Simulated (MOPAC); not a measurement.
# Frequency calculation of CH$_{4}$OSSn (part 1 of 2)

System: CH$_{4}$OSSn.
Method: AM1, closed shell (MOPAC 23.2.5).

The geometry was optimised with AM1.

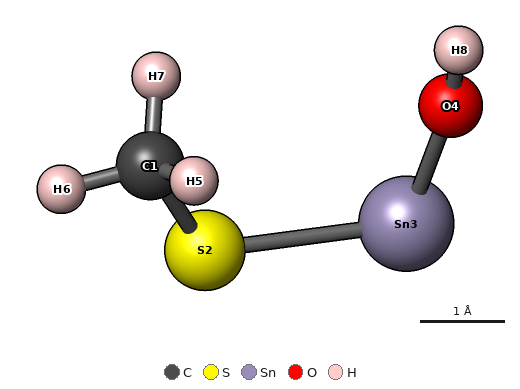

Fig. 1: The structure (ball-and-stick view, seen at a tilt; atoms are numbered from 1 in the order of the input). Sticks mark near contacts.

### The input (job.mop)
```
am1 thermo(298,398,100) force threads=1 aux(precision=6)
CH4OSSn frequencies
C[S][Sn][OH]
C -0.608630 1 1.014612 1 0.704512 1
S -1.475794 1 0.194057 1 -0.599322 1
Sn -0.247574 1 -1.632384 1 -1.815001 1
O 1.489330 1 -1.636794 1 -0.895508 1
H -0.335466 1 0.304217 1 1.513754 1
H -1.306847 1 1.781660 1 1.109029 1
H 0.307056 1 1.516010 1 0.324711 1
H 2.246662 1 -1.516628 1 -0.369797 1
```

Run on 1 thread of Intel Xeon @ 2.90GHz (Ice Lake), 64 GiB of memory available, shared host.

Command:
```bash
mopac job.mop
```

### Output
```
MOPAC v23.2.5
AM1 CALCULATION RESULTS

 *  AM1        - The AM1 Hamiltonian to be used
 *  FORCE      - FORCE CALCULATION SPECIFIED
 *  THREADS=1  - MULTI-THREADING NOT USED
 *  AUX        - OUTPUT AUXILIARY INFORMATION
 *  THERMO     - THERMODYNAMIC QUANTITIES TO BE CALCULATED
am1 thermo(298,398,100) force threads=1 aux(precision=6)
 CH4OSSn frequencies
 C[S][Sn][OH]
   ATOM   CHEMICAL          X               Y               Z
  NUMBER   SYMBOL      (ANGSTROMS)     (ANGSTROMS)     (ANGSTROMS)

     1       C         -0.60863000  *   1.01461200  *   0.70451200  *
     2       S         -1.47579400  *   0.19405700  *  -0.59932200  *
     3      Sn         -0.24757400  *  -1.63238400  *  -1.81500100  *
     4       O          1.48933000  *  -1.63679400  *  -0.89550800  *
     5       H         -0.33546600  *   0.30421700  *   1.51375400  *
     6       H         -1.30684700  *   1.78166000  *   1.10902900  *
     7       H          0.30705600  *   1.51601000  *   0.32471100  *
     8       H          2.24666200  *  -1.51662800  *  -0.36979700  *

          CARTESIAN COORDINATES

    NO.       ATOM           X           Y           Z

     1         C         -0.6086      1.0146      0.7045
     2         S         -1.4758      0.1941     -0.5993
     3        Sn         -0.2476     -1.6324     -1.8150
     4         O          1.4893     -1.6368     -0.8955
     5         H         -0.3355      0.3042      1.5138
     6         H         -1.3068      1.7817      1.1090
     7         H          0.3071      1.5160      0.3247
     8         H          2.2467     -1.5166     -0.3698

           Empirical Formula: C H4 O S Sn  =     8 atoms

      MOLECULAR POINT GROUP   :   Cs

      RHF CALCULATION, NO. OF DOUBLY OCCUPIED LEVELS = 12

          HEAT OF FORMATION =     -45.030937 KCALS/MOLE

          CARTESIAN COORDINATE DERIVATIVES

   NUMBER  ATOM         X            Y            Z

     1       C     -0.011921    -0.004456    -0.001935
     2       S     -0.019983     0.005737    -0.000403
     3      Sn      0.017258    -0.015102     0.003122
     4       O      0.024980    -0.001518     0.001480
     5       H      0.017015     0.002381     0.008498
     6       H      0.006468    -0.009041     0.005305
     7       H      0.007112     0.010121    -0.013276
     8       H     -0.040929     0.011878    -0.002791

 DIPOLE           X         Y         Z       TOTAL
 POINT-CHG.     5.524     2.512     0.005     6.068
 HYBRID        -4.432     1.058    -0.004     4.557
 SUM            1.092     3.570     0.001     3.733

          GRADIENT NORM =   0.06659

          MOLECULAR WEIGHT =  182.79

          ROTATIONAL CONSTANTS IN CM(-1)

          A =    0.19271030   B =    0.05665539   C =    0.04416435

           PRINCIPAL MOMENTS OF INERTIA IN UNITS OF 10**(-40)*GRAM-CM**2

          A =      145.2582   B =      494.0881   C =      633.8313

          ORIENTATION OF MOLECULE IN FORCE CALCULATION

    NO.       ATOM         X         Y         Z

     1          C      -2.3173   -1.7801    0.0002
     2          S      -0.5495   -1.7801    0.0002
     3         Sn       0.5924    0.4601    0.0002
     4          O      -0.9357    1.6959   -0.0020
     5          H      -2.7184   -1.2858    0.9107
     6          H      -2.6292   -2.8488   -0.0054
     7          H      -2.7191   -1.2759   -0.9045
     8          H      -1.7507    2.1433   -0.0032

    FIRST DERIVATIVES WILL BE USED IN THE CALCULATION OF SECOND DERIVATIVES

          ESTIMATED TIME TO COMPLETE CALCULATION =        0.19 SECONDS

    FOR POINT-GROUP Cs   THERE ARE   2 UNIQUE SYMMETRY FUNCTIONS.

 STEP:   1 TIME =     0.00 SECS, INTEGRAL =      0.00 TIME LEFT: 172799.99
 STEP:   2 TIME =     0.00 SECS, INTEGRAL =      0.01 TIME LEFT: 172799.99
 STEP:   3 TIME =     0.00 SECS, INTEGRAL =      0.01 TIME LEFT: 172799.98
 STEP:   4 TIME =     0.00 SECS, INTEGRAL =      0.02 TIME LEFT: 172799.98
 STEP:   5 TIME =     0.00 SECS, INTEGRAL =      0.02 TIME LEFT: 172799.98
 STEP:   6 TIME =     0.00 SECS, INTEGRAL =      0.02 TIME LEFT: 172799.98
 STEP:   7 TIME =     0.00 SECS, INTEGRAL =      0.02 TIME LEFT: 172799.98
 STEP:   8 TIME =     0.00 SECS, INTEGRAL =      0.02 TIME LEFT: 172799.98
 STEP:   9 TIME =     0.00 SECS, INTEGRAL =      0.02 TIME LEFT: 172799.98
 STEP:  10 TIME =     0.00 SECS, INTEGRAL =      0.02 TIME LEFT: 172799.98
 STEP:  11 TIME =     0.00 SECS, INTEGRAL =      0.02 TIME LEFT: 172799.97
 STEP:  12 TIME =     0.00 SECS, INTEGRAL =      0.03 TIME LEFT: 172799.97
 STEP:  13 TIME =     0.00 SECS, INTEGRAL =      0.03 TIME LEFT: 172799.96
 STEP:  14 TIME =     0.00 SECS, INTEGRAL =      0.04 TIME LEFT: 172799.96
 STEP:  15 TIME =     0.00 SECS, INTEGRAL =      0.04 TIME LEFT: 172799.96
 STEP:  16 TIME =     0.00 SECS, INTEGRAL =      0.04 TIME LEFT: 172799.95
 STEP:  17 TIME =     0.00 SECS, INTEGRAL =      0.05 TIME LEFT: 172799.95
 STEP:  18 TIME =     0.00 SECS, INTEGRAL =      0.05 TIME LEFT: 172799.95
 STEP:  19                       INTEGRAL =      0.05 TIME LEFT: 172799.95
 STEP:  20                       INTEGRAL =      0.05 TIME LEFT: 172799.95
 STEP:  21                       INTEGRAL =      0.05 TIME LEFT: 172799.95
 STEP:  22 TIME =     0.00 SECS, INTEGRAL =      0.05 TIME LEFT: 172799.95
 STEP:  23 TIME =     0.00 SECS, INTEGRAL =      0.05 TIME LEFT: 172799.94
 STEP:  24 TIME =     0.00 SECS, INTEGRAL =      0.06 TIME LEFT: 172799.94

(To convert to Hartree/Bohr^2, multiply by (10^(-21) x N x a0^2)/(4.184 x 627.51) =  0.0642)

           FORCE MATRIX IN MILLIDYNES/ANGSTROM

                  C  1       S  2      Sn  3       O  4       H  5       H  6
 ------------------------------------------------------------------------------
     C    1  11.871421
     S    2   2.332069   4.046713
    Sn    3   0.142719   0.844959   4.225573
     O    4   0.038482   0.128095   3.840908  11.531762
     H    5   4.691183   0.551417   0.018387   0.007993   5.457993
     H    6   4.663059   0.568111   0.040444   0.013894   0.555682   5.439616
     H    7   4.690852   0.550231   0.018660   0.008214   0.558599   0.555668
     H    8   0.014386   0.047040   0.171891   7.717621   0.003853   0.002444

                  H  7       H  8
 ------------------------------
     H    7   5.457993
     H    8   0.003840   7.825022

          HEAT OF FORMATION =     -45.030937 KCALS/MOLE

          ZERO POINT ENERGY      31.036 KCAL/MOL

           NORMAL COORDINATE ANALYSIS (Total motion = 1 Angstrom)

   Root No.       1         2         3         4         5         6         7         8

                 1 A"      2 A"      1 A'      2 A'      3 A'      4 A'      3 A"      5 A'

                  59.3      75.7      76.0     154.2     226.2     270.5     400.8     678.1

           1   -0.0000   -0.0000    0.0078    0.0722    0.0388   -0.0235    0.0000    0.0162
           2    0.0000   -0.0009    0.1275    0.1078    0.0150   -0.0020   -0.0000    0.0010
           3    0.0547   -0.0630   -0.0008   -0.0000    0.0000   -0.0000   -0.0012    0.0000
           4    0.0000   -0.0001    0.0095    0.0706    0.0364   -0.0200    0.0000   -0.0048
           5   -0.0000    0.0001   -0.0133   -0.0445    0.1200   -0.0860   -0.0000    0.0036
           6   -0.0493    0.0405    0.0004    0.0001   -0.0000    0.0000   -0.0006   -0.0000
           7   -0.0000   -0.0001    0.0083   -0.0357   -0.0136    0.0071   -0.0000   -0.0469
           8    0.0000   -0.0000    0.0022   -0.0164   -0.0274    0.0239    0.0000    0.0355
           9    0.0106   -0.0114   -0.0001   -0.0000    0.0000   -0.0000    0.0038   -0.0001
          10    0.0000    0.0005   -0.0798    0.0527   -0.0280   -0.0112    0.0001    0.3288
          11   -0.0000    0.0008   -0.1044    0.0961   -0.0793   -0.0445   -0.0000   -0.2451
          12   -0.0324    0.0611    0.0007   -0.0000    0.0000    0.0000   -0.0817    0.0004
          13    0.0385   -0.0676    0.0461    0.1154    0.0110    0.0044   -0.0068    0.0099
          14    0.2249    0.1979    0.1624    0.1438   -0.0075    0.0224    0.0002    0.0007
          15   -0.0519   -0.2023   -0.0024    0.0004   -0.0001   -0.0010   -0.0045   -0.0011
          16   -0.0002    0.0005   -0.0791   -0.0336    0.1068   -0.0868    0.0000   -0.0019
          17    0.0002   -0.0010    0.1530    0.1388   -0.0048    0.0172   -0.0000    0.0055
          18    0.3331    0.1492    0.0016   -0.0001    0.0001   -0.0001   -0.0023    0.0000
          19   -0.0385    0.0672    0.0476    0.1153    0.0110    0.0044    0.0068    0.0098
          20   -0.2250   -0.2004    0.1577    0.1438   -0.0075    0.0224   -0.0002    0.0007
          21   -0.0516   -0.2020   -0.0025   -0.0004    0.0002    0.0010   -0.0045    0.0012
          22    0.0001    0.0008   -0.1178    0.0602    0.2966    0.3421   -0.0006    0.2417
          23   -0.0000    0.0013   -0.1739    0.1113    0.5040    0.5913    0.0005   -0.4183
          24   -0.0517    0.0914    0.0011   -0.0000   -0.0001   -0.0001    0.8941    0.0005

   Root No.       9        10        11        12        13        14        15        16

                 6 A'      4 A"      7 A'      8 A'      9 A'      5 A"     10 A'      6 A"

                 759.5     919.3     935.6    1342.6    1375.8    1377.4    3075.0    3077.3

           1    0.2959   -0.0000   -0.0092   -0.0520    0.0023    0.0000    0.0028    0.0000
           2    0.0119    0.0000    0.0638   -0.0013   -0.0467   -0.0000   -0.0516   -0.0000
           3    0.0001    0.0663    0.0000   -0.0000    0.0001   -0.0456    0.0001   -0.0577
           4   -0.1293    0.0000    0.0041   -0.0080   -0.0003    0.0000   -0.0002    0.0000
           5   -0.0051   -0.0000   -0.0152   -0.0010   -0.0004   -0.0000   -0.0004   -0.0000
           6   -0.0001   -0.0142    0.0000   -0.0000   -0.0000   -0.0003   -0.0000   -0.0004
           7    0.0016   -0.0000   -0.0003   -0.0001   -0.0001   -0.0000    0.0000   -0.0000
           8   -0.0000    0.0000    0.0002    0.0001   -0.0000    0.0000   -0.0000    0.0000
           9    0.0000   -0.0000   -0.0000    0.0000   -0.0000    0.0000   -0.0000   -0.0000
          10   -0.0090   -0.0000    0.0011    0.0005    0.0003   -0.0000    0.0000   -0.0000
          11    0.0042   -0.0000   -0.0004   -0.0000    0.0002   -0.0000    0.0000   -0.0000
          12   -0.0001   -0.0004    0.0001    0.0000    0.0000   -0.0000    0.0000   -0.0000
          13    0.1546   -0.3863   -0.2135    0.2902   -0.0832   -0.1101   -0.0846   -0.1683
          14   -0.0318   -0.0242   -0.1119    0.0628    0.3148   -0.2263    0.0849    0.2169
          15   -0.0190   -0.1061   -0.0022    0.0963   -0.2198    0.0583    0.2018    0.3645
          16    0.2306    0.0001    0.4221    0.3008    0.1526   -0.0002    0.1405    0.0000
          17    0.0073   -0.0001   -0.0792   -0.0914   -0.0635    0.0002    0.4572   -0.0000
          18    0.0001   -0.1094    0.0004    0.0002    0.0001    0.4368   -0.0002   -0.0292
          19    0.1546    0.3865   -0.2135    0.2903   -0.0835    0.1100   -0.0844    0.1679
          20   -0.0319    0.0240   -0.1118    0.0627    0.3150    0.2264    0.0847   -0.2164
          21    0.0191   -0.1057    0.0022   -0.0960    0.2194    0.0582   -0.2020    0.3650
          22   -0.0041   -0.0000    0.0042    0.0003   -0.0005   -0.0000   -0.0000   -0.0000
          23    0.0136   -0.0000    0.0052   -0.0004   -0.0012   -0.0000    0.0001   -0.0000
          24   -0.0001   -0.0069    0.0001    0.0000    0.0000   -0.0006    0.0000   -0.0001

   Root No.      17        18

                11 A'     12 A'

                3163.9    3742.6

           1   -0.0219    0.0000
           2   -0.0008   -0.0000
           3   -0.0000    0.0000
           4   -0.0009    0.0000
           5   -0.0001   -0.0001
           6    0.0001   -0.0000
           7   -0.0000    0.0001
           8   -0.0000   -0.0001
           9   -0.0000   -0.0000
          10   -0.0000   -0.0524
          11   -0.0000    0.0295
          12   -0.0001   -0.0000
          13    0.1064    0.0001
          14   -0.1493    0.0000
          15   -0.2719   -0.0000
          16    0.0797    0.0001
          17    0.3109    0.0002
          18   -0.0001    0.0000
          19    0.1061    0.0001
          20   -0.1491    0.0000
          21    0.2721    0.0001
          22   -0.0002    0.8213
          23   -0.0001   -0.4556
          24   -0.0001    0.0008

           MASS-WEIGHTED COORDINATE ANALYSIS (NORMAL COORDINATES)

   Root No.       1         2         3         4         5         6         7         8

                 1 A"      2 A"      1 A'      2 A'      3 A'      4 A'      3 A"      5 A'

                  59.3      75.7      76.0     154.2     226.2     270.5     400.8     678.1

           1   -0.0002   -0.0001    0.0345    0.2631    0.1280   -0.0887    0.0000    0.0307
           2    0.0001   -0.0053    0.5612    0.3926    0.0493   -0.0077   -0.0000    0.0019
           3    0.3122   -0.3554   -0.0035   -0.0001    0.0001   -0.0001   -0.0044    0.0001
           4    0.0002   -0.0008    0.0684    0.4199    0.1959   -0.1236    0.0000   -0.0148
           5   -0.0002    0.0011   -0.0956   -0.2648    0.6463   -0.5302   -0.0000    0.0110
           6   -0.4596    0.3728    0.0032    0.0004   -0.0002    0.0002   -0.0035   -0.0001
           7   -0.0001   -0.0009    0.1144   -0.4082   -0.1409    0.0837   -0.0000   -0.2794
           8    0.0001   -0.0004    0.0307   -0.1879   -0.2834    0.2833    0.0000    0.2114
           9    0.1908   -0.2021   -0.0016   -0.0002    0.0000   -0.0001    0.0433   -0.0004
          10    0.0002    0.0034   -0.4052    0.2214   -0.1064   -0.0487    0.0002    0.7196
          11   -0.0000    0.0050   -0.5304    0.4040   -0.3018   -0.1939   -0.0002   -0.5363
          12   -0.2133    0.3976    0.0036   -0.0000    0.0001    0.0001   -0.3417    0.0009
          13    0.0636   -0.1105    0.0587    0.1217    0.0105    0.0048   -0.0071    0.0054
          14    0.3717    0.3233    0.2070    0.1517   -0.0072    0.0245    0.0002    0.0004
          15   -0.0857   -0.3305   -0.0030    0.0004   -0.0001   -0.0011   -0.0047   -0.0006
          16   -0.0003    0.0008   -0.1009   -0.0355    0.1020   -0.0949    0.0000   -0.0010
          17    0.0003   -0.0016    0.1951    0.1464   -0.0046    0.0188   -0.0000    0.0030
          18    0.5504    0.2437    0.0021   -0.0001    0.0001   -0.0001   -0.0024    0.0000
          19   -0.0636    0.1098    0.0607    0.1217    0.0105    0.0048    0.0071    0.0054
          20   -0.3718   -0.3273    0.2011    0.1517   -0.0072    0.0245   -0.0003    0.0004
          21   -0.0853   -0.3300   -0.0032   -0.0004    0.0002    0.0011   -0.0047    0.0007
          22    0.0001    0.0013   -0.1502    0.0635    0.2832    0.3741   -0.0006    0.1328
          23   -0.0000    0.0021   -0.2217    0.1174    0.4812    0.6465    0.0006   -0.2298
          24   -0.0854    0.1492    0.0014   -0.0000   -0.0001   -0.0001    0.9387    0.0003

   Root No.       9        10        11        12        13        14        15        16

                 6 A'      4 A"      7 A'      8 A'      9 A'      5 A"     10 A'      6 A"

                 759.5     919.3     935.6    1342.6    1375.8    1377.4    3075.0    3077.3
```

Cost: the MOPAC run behind this (8 atoms in its input) took 0.12 s (wall time) on one thread of Intel Xeon Platinum 8375C (Ice Lake). The machine was shared with other jobs, which can slow a run.
